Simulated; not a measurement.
**Geometry relaxation of CrCl₃**

- system: CrCl₃ (P1, 8 atoms in the cell)
- method: DFT PBE, scalar-relativistic, plane waves, PAW

The structure was made by a generator, so it may or may not be a known phase. The run did not end well.

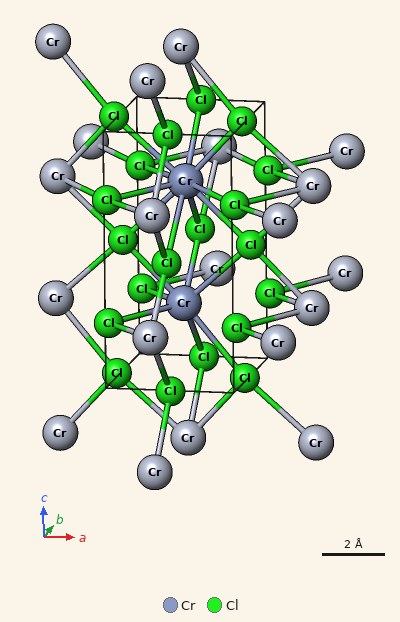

Fig. 1: The starting structure (ball-and-stick view of the cell of the calculation, seen slightly off an axis; neighbours outside the cell are drawn fainter).

Input
```yaml
crystal:
  lattice:
    - [4.2350799311, 0.0788820242, 0.037146432]
    - [0.0788820242, 4.4084146101, -0.094033657]
    - [0.074292864, -0.188067314, 8.7095661745]
  atoms:
    - { symbol: Cr, position: [0.4749685179, 0.5355232386, 0.2677726913], spin: 4.38 }
    - { symbol: Cr, position: [0.5063646117, 0.5036030068, 0.7481829119], spin: 4.38 }
    - { symbol: Cl, position: [0.5101873672, -0.0215915329, -6.09581e-05], spin: -0.43 }
    - { symbol: Cl, position: [0.4888473813, -0.0149489533, 0.497359351], spin: -0.43 }
    - { symbol: Cl, position: [-0.0476489752, 0.5091126754, -0.0111427928], spin: -0.43 }
    - { symbol: Cl, position: [0.0114084186, 0.5061677256, 0.5093148116], spin: -0.43 }
    - { symbol: Cl, position: [0.0308005967, -0.0107176394, 0.2549691399], spin: -0.43 }
    - { symbol: Cl, position: [0.0250720818, -0.0071485208, 0.7336048453], spin: -0.43 }
basis:
  ecutwfc: 420
kpoints:
  mp_grid: { grid: [6, 6, 4] }
hamiltonian:
  xc: pbe
scf:
  occupations: { method: gaussian, width: 0.2 }
  lower_state_search: "off"
output:
  forces: true
  stress: true
  eigenvalues: true
  populations: true
magnetization:
  spin_polarized: true
relax:
  adjacent_minimum: "off"
  f_tol: 0.025
  max_steps: 60
  cell: { stress_tol: 0.25 }
```

Run on 1 thread of Arm Neoverse V1, 24 GiB of memory available, shared host.

Command:
```bash
dft run input.yaml --threads 1 --pin off --max-ram 2048MiB --backend cpu --events-out ev --progress --plain --runs-dir out
```

What the program printed
```
Engine: dft, aarch64-unknown-linux-gnu
Pseudopotentials: kind: paw
Pseudopotential: Cr, paw, valence charge 14, recommended cutoff 420 eV (normal), Cr.paw
Pseudopotential: Cl, paw, valence charge 7, recommended cutoff 420 eV (normal), Cl.paw
Functional definition: PBE
  parameter kappa = 0.804
  parameter beta = 0.06672455060314922
  exchange = pbe_x(kappa = kappa, mu = beta*pi^2/3)
  correlation = pbe_c(beta = beta)
Crystal: 8 atoms, lattice volume = 162.465 Å³
Basis set: ecut = 420 eV, 3155 PW (Γ), exchange–correlation on 60×60×120 points (8 copies of the dense FFT grid, shifted against one another)
Bands: 49, of which v1, the nominal top of the filled ones, is band 35 counted from 1 (34 counted from 0)
Symmetry: 1 space group operations
Space group: P1 (ITA 1), of the structure as read, at distance tolerance 5.5e-5 Å
Magnetic group: BNS 1.1 (UNI 1), of the structure as read, at distance tolerance 5.5e-5 Å
k-points: 76 of 144 (time reversal used)
Non-local potential: Cr, projectors of the file, l = 0: 3, l = 1: 2, l = 2: 3, l = 3: 1
Non-local potential: Cl, projectors of the file, l = 0: 2, l = 1: 2, l = 2: 2
PAW form: soft (Blöchl's): semilocal exchange-correlation on the pseudo side does not see the compensation charge
PAW one-centre angular grid: Cr, 590 points (default); XC on 64 Gauss nodes
PAW one-centre angular grid: Cl, 110 points (default); XC on 64 Gauss nodes
Initial density: superposition of atomic densities (chi_scale 0.1, normalization cell, long waves kept (reshape's long-wave potential 0.08 eV rms))
Starting moments: Σ|m| = 11.34 μB on 8 of 8 sites
Initial wavefunctions: pseudopotential atomic-orbital guess
Functional: x = pbe(κ = 0.804, μ = 0.2195149727645171), c = pbe(β = 0.06672455060314922)
SCF iter   1: F=—  HF=-13237.852129 eV  |F-HF|=—  |Δ(HF+E_count)|=         —  Δρ=1.47e-1 (↑7.43e-2 ↓1.47e-1)  dr2=1.18e2  dr2_m=2.27e0  M=6.003 μB ∫|m|=7.819 μB  β_m=0.30  ethr=3.10e-3  ⟨swp⟩=7.4  Hψ=27514  notcnv=0  defer=63
preconditioner: auto → Kerker (q_TF=auto, 2.371 Å⁻¹)  [metal: Δε(μ)=0.002 eV  Ē_g=8.403 eV  σ=0.200 eV  W_gap=0.00  n_scr=38 (ndim 8)  ℏωp=21.4 eV  f_vac=0.000  D(μ)=16.34/eV (n_scr^D=204)]
spin=Collinear: Kerker preconditioning applied to the charge; magnetization (m = ρ↑ − ρ↓) channel mixes plain (no charge-response kernel on spin).
SCF iter   2: F=—  HF=-13233.424728 eV  |F-HF|=—  |Δ(HF+E_count)|=    4.43e0  Δρ=1.49e-1 (↑1.49e-1 ↓1.51e-2)  dr2=6.49e1  dr2_m=7.72e0  M=6.000 μB ∫|m|=6.569 μB  β_m=0.30  ethr=3.10e-3  ⟨swp⟩=3.0  Hψ=17877  notcnv=0  defer=358
SCF iter   3: F=—  HF=-13232.098777 eV  |F-HF|=—  |Δ(HF+E_count)|=    1.33e0  Δρ=1.52e-1 (↑1.52e-1 ↓1.39e-2)  dr2=6.67e1  dr2_m=9.00e0  M=6.011 μB ∫|m|=6.957 μB  β_m=0.30  ethr=3.10e-3  ⟨swp⟩=3.1  Hψ=16370  notcnv=0  defer=388
SCF iter   4: F=—  HF=-13230.369222 eV  |F-HF|=—  |Δ(HF+E_count)|=    1.73e0  Δρ=3.17e-2 (↑3.17e-2 ↓1.53e-2)  dr2=3.81e0  dr2_m=4.85e-1  M=6.973 μB ∫|m|=9.448 μB  β_m=0.30  ethr=3.10e-3  ⟨swp⟩=2.2  Hψ=12705  notcnv=0  defer=471
SCF iter   5: F=—  HF=-13230.592510 eV  |F-HF|=—  |Δ(HF+E_count)|=   2.23e-1  Δρ=4.10e-2 (↑4.10e-2 ↓1.44e-2)  dr2=5.06e0  dr2_m=6.95e-1  M=6.298 μB ∫|m|=8.877 μB  β_m=0.30  ethr=3.10e-3  ⟨swp⟩=2.0  Hψ=8577  notcnv=0  defer=571
SCF iter   6: F=—  HF=-13230.720262 eV  |F-HF|=—  |Δ(HF+E_count)|=   1.28e-1  Δρ=3.49e-2 (↑3.49e-2 ↓9.36e-3)  dr2=3.09e0  dr2_m=5.86e-1  M=6.842 μB ∫|m|=9.789 μB  β_m=1.00  ethr=3.10e-3  ⟨swp⟩=2.1  Hψ=9681  notcnv=0  defer=579
SCF iter   7: F=—  HF=-13230.672295 eV  |F-HF|=—  |Δ(HF+E_count)|=   4.80e-2  Δρ=1.25e-2 (↑1.25e-2 ↓1.11e-2)  dr2=1.24e0  dr2_m=5.41e-2  M=6.340 μB ∫|m|=9.685 μB  β_m=0.30  ethr=3.10e-3  ⟨swp⟩=1.5  Hψ=7890  notcnv=0  defer=579
SCF iter   8: F=—  HF=-13230.672905 eV  |F-HF|=—  |Δ(HF+E_count)|=   6.10e-4  Δρ=8.88e-3 (↑7.77e-3 ↓8.88e-3)  dr2=1.23e-2  dr2_m=1.02e-1  M=6.473 μB ∫|m|=10.021 μB  β_m=0.30  ethr=1.77e-3  ⟨swp⟩=1.4  Hψ=7730  notcnv=0  defer=580
SCF iter   9: F=—  HF=-13230.700569 eV  |F-HF|=—  |Δ(HF+E_count)|=   2.77e-2  Δρ=6.75e-3 (↑3.84e-3 ↓6.75e-3)  dr2=3.74e-2  dr2_m=4.07e-2  M=6.435 μB ∫|m|=10.092 μB  β_m=0.30  ethr=1.75e-5  ⟨swp⟩=2.0  Hψ=12583  notcnv=0  defer=580
SCF iter  10: F=—  HF=-13230.715267 eV  |F-HF|=—  |Δ(HF+E_count)|=   1.47e-2  Δρ=7.68e-3 (↑7.68e-3 ↓5.04e-3)  dr2=2.51e-2  dr2_m=5.96e-2  M=6.399 μB ∫|m|=10.125 μB  β_m=0.30  ethr=1.75e-5  ⟨swp⟩=1.6  Hψ=7866  notcnv=0  defer=580
Mixer restart at iter 10: flushing history
spin-set hold released at iteration 10 (site moments contracting): the magnetisation degrees of freedom join the quasi-Newton model from the next iteration; the mixer history was flushed
SCF iter  11: F=—  HF=-13230.726451 eV  |F-HF|=—  |Δ(HF+E_count)|=   1.12e-2  Δρ=3.66e-3 (↑3.12e-3 ↓3.66e-3)  dr2=6.27e-2  dr2_m=9.01e-3  M=6.402 μB ∫|m|=10.234 μB  β_m=0.31  ethr=1.75e-5  ⟨swp⟩=1.5  Hψ=7623  notcnv=0  defer=580
SCF iter  12: F=—  HF=-13230.734546 eV  |F-HF|=—  |Δ(HF+E_count)|=   8.09e-3  Δρ=1.10e-2 (↑1.10e-2 ↓2.87e-3)  dr2=2.32e-1  dr2_m=6.85e-2  M=6.332 μB ∫|m|=10.181 μB  β_m=0.04  ethr=1.75e-5  ⟨swp⟩=2.0  Hψ=9808  notcnv=0  defer=578  recentre
SCF iter  13: F=—  HF=-13230.728170 eV  |F-HF|=—  |Δ(HF+E_count)|=   6.38e-3  Δρ=3.01e-3 (↑2.75e-3 ↓3.01e-3)  dr2=2.22e-3  dr2_m=1.20e-2  M=6.362 μB ∫|m|=10.232 μB  β_m=0.17  ethr=1.75e-5  ⟨swp⟩=1.5  Hψ=7800  notcnv=0  defer=578
SCF iter  14: F=—  HF=-13230.735984 eV  |F-HF|=—  |Δ(HF+E_count)|=   7.81e-3  Δρ=9.97e-4 (↑9.73e-4 ↓9.97e-4)  dr2=6.35e-4  dr2_m=1.37e-3  M=6.283 μB ∫|m|=10.323 μB  β_m=0.36  ethr=3.17e-6  ⟨swp⟩=2.1  Hψ=10910  notcnv=0  defer=577
SCF iter  15: F=—  HF=-13230.737218 eV  |F-HF|=—  |Δ(HF+E_count)|=   1.23e-3  Δρ=7.70e-4 (↑7.70e-4 ↓6.18e-4)  dr2=6.14e-4  dr2_m=6.61e-4  M=6.249 μB ∫|m|=10.386 μB  β_m=0.68  ethr=9.08e-7  ⟨swp⟩=2.0  Hψ=10970  notcnv=0  defer=577
SCF iter  16: F=—  HF=-13230.738352 eV  |F-HF|=—  |Δ(HF+E_count)|=   1.13e-3  Δρ=9.36e-4 (↑9.36e-4 ↓2.50e-4)  dr2=2.50e-3  dr2_m=3.67e-4  M=6.182 μB ∫|m|=10.435 μB  β_m=0.66  ethr=8.77e-7  ⟨swp⟩=2.0  Hψ=11161  notcnv=0  defer=577  recentre
SCF iter  17: F=—  HF=-13230.738308 eV  |F-HF|=—  |Δ(HF+E_count)|=   4.46e-5  Δρ=2.74e-4 (↑2.74e-4 ↓1.21e-4)  dr2=1.93e-4  dr2_m=5.23e-5  M=6.185 μB ∫|m|=10.452 μB  β_m=0.71  ethr=8.77e-7  ⟨swp⟩=1.0  Hψ=7053  notcnv=0  defer=577
SCF iter  18: F=—  HF=-13230.738370 eV  |F-HF|=—  |Δ(HF+E_count)|=   6.22e-5  Δρ=1.59e-4 (↑1.59e-4 ↓3.78e-5)  dr2=7.25e-5  dr2_m=9.95e-6  M=6.170 μB ∫|m|=10.470 μB  β_m=0.80  ethr=2.76e-7  ⟨swp⟩=2.0  Hψ=10152  notcnv=0  defer=577
SCF iter  19: F=—  HF=-13230.738397 eV  |F-HF|=—  |Δ(HF+E_count)|=   2.76e-5  Δρ=6.12e-5 (↑6.12e-5 ↓1.31e-5)  dr2=2.23e-5  dr2_m=1.28e-6  M=6.167 μB ∫|m|=10.469 μB  β_m=0.83  ethr=1.04e-7  ⟨swp⟩=1.0  Hψ=7224  notcnv=0  defer=577
SCF iter  20: F=—  HF=-13230.738397 eV  |F-HF|=—  |Δ(HF+E_count)|=   5.38e-7  Δρ=2.82e-5 (↑2.82e-5 ↓6.82e-6)  dr2=2.75e-6  dr2_m=2.87e-7  M=6.166 μB ∫|m|=10.467 μB  β_m=0.82  ethr=3.18e-8  ⟨swp⟩=1.0  Hψ=6870  notcnv=0  defer=577
SCF iter  21: F=—  HF=-13230.738397 eV  |F-HF|=—  |Δ(HF+E_count)|=   5.78e-8  Δρ=3.77e-5 (↑3.77e-5 ↓3.38e-6)  dr2=4.64e-6  dr2_m=4.85e-7  M=6.166 μB ∫|m|=10.468 μB  β_m=0.82  ethr=3.92e-9  ⟨swp⟩=1.0  Hψ=6875  notcnv=0  defer=577
SCF iter  22: F=—  HF=-13230.738397 eV  |F-HF|=—  |Δ(HF+E_count)|=   1.40e-7  Δρ=8.25e-6 (↑8.25e-6 ↓2.13e-6)  dr2=3.01e-7  dr2_m=2.62e-8  M=6.166 μB ∫|m|=10.468 μB  β_m=0.85  ethr=3.92e-9  ⟨swp⟩=1.0  Hψ=6870  notcnv=0  defer=577
SCF iter  23: F=—  HF=-13230.738397 eV  |F-HF|=—  |Δ(HF+E_count)|=   1.46e-8  Δρ=8.32e-6 (↑8.32e-6 ↓1.38e-6)  dr2=2.07e-7  dr2_m=2.52e-8  M=6.166 μB ∫|m|=10.469 μB  β_m=0.93  ethr=4.30e-10  ⟨swp⟩=1.0  Hψ=6870  notcnv=0  defer=577
SCF iter  24: F=-13230.738397 eV  HF=-13230.738397 eV  |F-HF|=3.52e-8  |Δ(HF+E_count)|=   6.09e-9  Δρ=3.40e-6 (↑3.40e-6 ↓4.02e-7)  dr2=3.86e-8  dr2_m=4.24e-9  M=6.166 μB ∫|m|=10.468 μB  ethr=1.43e-10  ⟨swp⟩=9.3  Hψ=28436  notcnv=0
SCF 1 converged in 24 iterations: F = -13230.738397 eV  dr2 = 3.86e-8
  greatest PAW one-centre occupation: 1.000 electrons in one spin orbital (limit 2), on the Cr atom at site 1 (counted from 0), in its partial waves of l = 0
relax step   1: F+E_penalty+E_count = -13230.73839674 eV  Δ(F+E_penalty+E_count) = +0.000e0 eV  max|allowed force component| = 8.092e-1 eV/Å  Δτ_max = 0.0000 Å  P = +0.987 GPa  Ω = 162.465 Å³  (24 SCF iters, dr2 threshold 1.00e-7 eV, accepted)
Crystal: 8 atoms, lattice volume = 167.327 Å³
Basis set: ecut = 420 eV, 3259 PW (Γ), exchange–correlation on 60×60×120 points (8 copies of the dense FFT grid, shifted against one another)
Initial density: handed on by an earlier stage of this run
Starting moments: Σ|m| = 11.34 μB on 8 of 8 sites; this step starts from the density that it was given
Initial wavefunctions: those handed on with the density
iter 1 solved again at ethr=1.95e-3 eV; its pass at ethr=3.10e-3 eV (dr2=1.36e0 eV) is discarded
SCF iter   1: F=—  HF=-13231.383219 eV  |F-HF|=—  |Δ(HF+E_count)|=         —  Δρ=1.73e-2 (↑1.73e-2 ↓1.67e-2)  dr2=1.37e0  dr2_m=2.92e-1  M=6.186 μB ∫|m|=10.049 μB  β_m=0.30  ethr=1.95e-3  ⟨swp⟩=1.2  Hψ=33793  notcnv=0
preconditioner: auto → Kerker (q_TF=auto, 2.359 Å⁻¹)  [metal: Δε(μ)=0.003 eV  Ē_g=9.214 eV  σ=0.200 eV  W_gap=0.01  n_scr=38 (ndim 8)  ℏωp=21.1 eV  f_vac=0.000  D(μ)=9.19/eV (n_scr^D=82)]
spin=Collinear: Kerker preconditioning applied to the charge; magnetization (m = ρ↑ − ρ↓) channel mixes plain (no charge-response kernel on spin).
SCF iter   2: F=—  HF=-13231.398284 eV  |F-HF|=—  |Δ(HF+E_count)|=   1.51e-2  Δρ=2.22e-2 (↑2.22e-2 ↓1.16e-2)  dr2=1.43e0  dr2_m=2.98e-1  M=6.219 μB ∫|m|=10.310 μB  β_m=0.31  ethr=1.95e-3  ⟨swp⟩=1.5  Hψ=8711  notcnv=0
SCF iter   3: F=—  HF=-13231.422341 eV  |F-HF|=—  |Δ(HF+E_count)|=   2.41e-2  Δρ=2.45e-2 (↑2.45e-2 ↓8.98e-3)  dr2=2.22e0  dr2_m=2.53e-1  M=6.105 μB ∫|m|=10.076 μB  β_m=0.13  ethr=1.95e-3  ⟨swp⟩=1.6  Hψ=8825  notcnv=0  defer=2
SCF iter   4: F=—  HF=-13231.371296 eV  |F-HF|=—  |Δ(HF+E_count)|=   5.10e-2  Δρ=6.27e-3 (↑5.89e-3 ↓6.27e-3)  dr2=1.26e-1  dr2_m=4.00e-2  M=6.153 μB ∫|m|=10.294 μB  β_m=0.22  ethr=1.95e-3  ⟨swp⟩=1.5  Hψ=8723  notcnv=0  defer=2
SCF iter   5: F=—  HF=-13231.374780 eV  |F-HF|=—  |Δ(HF+E_count)|=   3.48e-3  Δρ=4.30e-3 (↑4.30e-3 ↓2.39e-3)  dr2=8.48e-2  dr2_m=1.02e-2  M=6.112 μB ∫|m|=10.186 μB  β_m=0.37  ethr=1.80e-4  ⟨swp⟩=1.7  Hψ=10168  notcnv=0
SCF iter   6: F=—  HF=-13231.370683 eV  |F-HF|=—  |Δ(HF+E_count)|=   4.10e-3  Δρ=3.14e-3 (↑3.14e-3 ↓9.93e-4)  dr2=3.29e-2  dr2_m=3.48e-3  M=6.160 μB ∫|m|=10.350 μB  β_m=0.32  ethr=1.21e-4  ⟨swp⟩=1.0  Hψ=7451  notcnv=0
SCF iter   7: F=—  HF=-13231.368675 eV  |F-HF|=—  |Δ(HF+E_count)|=   2.01e-3  Δρ=9.68e-4 (↑9.68e-4 ↓8.85e-4)  dr2=1.02e-2  dr2_m=6.18e-4  M=6.126 μB ∫|m|=10.258 μB  β_m=0.66  ethr=4.70e-5  ⟨swp⟩=1.0  Hψ=7376  notcnv=0  defer=2
SCF iter   8: F=—  HF=-13231.368498 eV  |F-HF|=—  |Δ(HF+E_count)|=   1.77e-4  Δρ=7.31e-4 (↑7.31e-4 ↓2.54e-4)  dr2=1.90e-3  dr2_m=2.21e-4  M=6.130 μB ∫|m|=10.297 μB  β_m=0.69  ethr=1.46e-5  ⟨swp⟩=1.0  Hψ=7173  notcnv=0  defer=4
SCF iter   9: F=—  HF=-13231.368547 eV  |F-HF|=—  |Δ(HF+E_count)|=   4.93e-5  Δρ=2.91e-4 (↑2.91e-4 ↓8.62e-5)  dr2=3.13e-4  dr2_m=3.29e-5  M=6.127 μB ∫|m|=10.299 μB  β_m=0.74  ethr=2.72e-6  ⟨swp⟩=2.4  Hψ=10807  notcnv=0  defer=4
SCF iter  10: F=—  HF=-13231.368877 eV  |F-HF|=—  |Δ(HF+E_count)|=   3.30e-4  Δρ=1.45e-4 (↑1.45e-4 ↓3.80e-5)  dr2=1.07e-4  dr2_m=7.91e-6  M=6.125 μB ∫|m|=10.294 μB  β_m=0.81  ethr=4.47e-7  ⟨swp⟩=1.5  Hψ=9288  notcnv=0  defer=25
SCF iter  11: F=—  HF=-13231.368884 eV  |F-HF|=—  |Δ(HF+E_count)|=   6.61e-6  Δρ=1.18e-4 (↑1.18e-4 ↓1.29e-5)  dr2=5.36e-5  dr2_m=5.16e-6  M=6.125 μB ∫|m|=10.294 μB  β_m=0.69  ethr=1.53e-7  ⟨swp⟩=1.0  Hψ=7123  notcnv=0  defer=24
SCF iter  12: F=—  HF=-13231.368883 eV  |F-HF|=—  |Δ(HF+E_count)|=   5.85e-7  Δρ=3.20e-5 (↑3.20e-5 ↓8.37e-6)  dr2=5.71e-6  dr2_m=3.68e-7  M=6.126 μB ∫|m|=10.294 μB  β_m=0.64  ethr=7.66e-8  ⟨swp⟩=1.0  Hψ=7105  notcnv=0  defer=24
iter 13 did not close the SCF: its close was put off until two iterations running show no level that it waits for move by more than its bar (scf_convergence_deferred on its scf_iter line)
SCF iter  13: F=-13231.368883 eV  HF=-13231.368883 eV  |F-HF|=4.93e-7  |Δ(HF+E_count)|=   6.20e-8  Δρ=1.00e-5 (↑1.00e-5 ↓3.73e-6)  dr2=6.58e-7  dr2_m=4.22e-8  M=6.126 μB ∫|m|=10.294 μB  β_m=0.68  ethr=1.14e-9  ⟨swp⟩=7.0  Hψ=25727  notcnv=0
SCF iter  14: F=—  HF=-13231.368883 eV  |F-HF|=—  |Δ(HF+E_count)|=   6.37e-8  Δρ=1.43e-5 (↑1.43e-5 ↓1.51e-6)  dr2=8.16e-7  dr2_m=7.75e-8  M=6.126 μB ∫|m|=10.294 μB  β_m=0.53  ethr=9.41e-10  ⟨swp⟩=1.0  Hψ=7091  notcnv=0
```

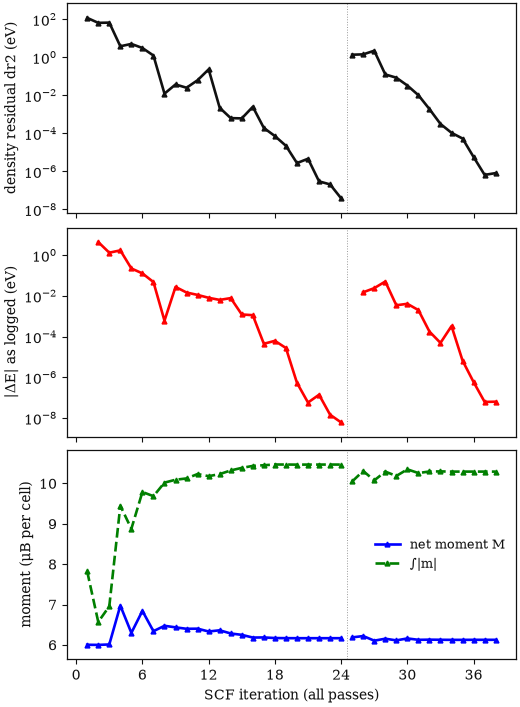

Fig. 2: Convergence of the self-consistent field: density residual dr2, size of the energy change and magnetic moment against the SCF iteration. Dotted lines part the SCF passes that the log prints in full. The net moment goes from 6.0 to 6.1 μB per cell.

What the run reported

```csv
quantity,value
outcome,stopped at the time limit
space group (tolerance 0.01 Å),P1 (1)
wall time,6.6 min
peak memory,0.94 GiB
```

Diagnosis

The run was cut off by its time limit, so the output is incomplete.
